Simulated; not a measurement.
# Density of states of amorphous 79SiO₂-21P₂O₅ (mol %) by PBEsol, PBE, r²SCAN and HSE06

Amorphous 79SiO₂-21P₂O₅ (mol %). The cell has 108 atoms. It was melted and quenched with a classical force field, then relaxed with PBE. The same atoms were then run with PBEsol, PBE, r²SCAN and HSE06, each at the Γ point alone. Each curve has its zero at its own highest filled level.

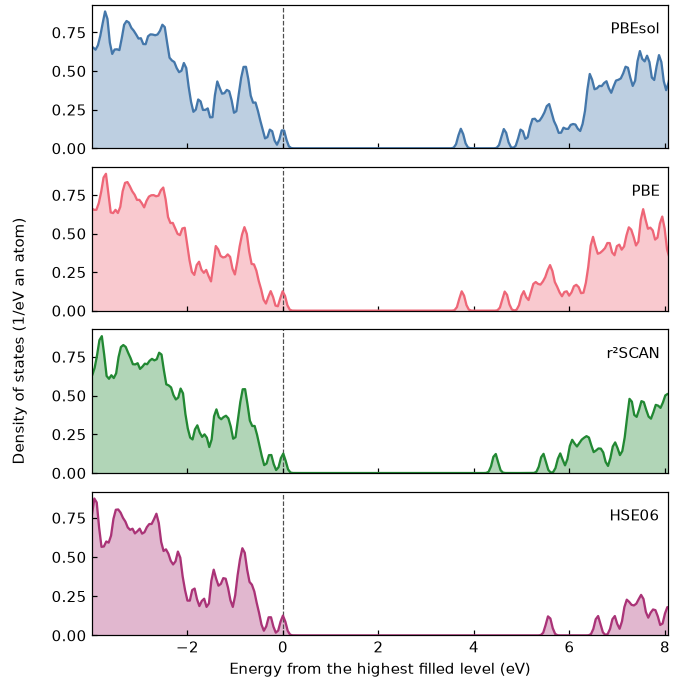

| functional | gap (eV) |
| --- | --- |
| PBEsol | 3.73 |
| PBE | 3.75 |
| r²SCAN | 4.44 |
| HSE06 | 5.57 |

The lone PBEsol peak at 3.7 eV is a single level: the Γ point catches only the bottom of that band here and with the other functionals, and more k-points would fill the empty stretch above it. From PBEsol to HSE06 the gap grows by 1.84 eV, from 3.73 to 5.57 eV.

Values given without a source come from calculations.

Wall times of the underlying runs (SCF and DOS, Si11P6O37, 108 atoms, k-mesh 1×1×1), all on 4 threads of Arm Neoverse V2, shared host:

| level | cutoff | wall time |
| --- | --- | --- |
| PBE | 420 eV | 25 s |
| HSE06 | 420 eV | 5.4 min |
| r2SCAN | 500 eV | 60 s |
| PBEsol | 420 eV | 23 s |
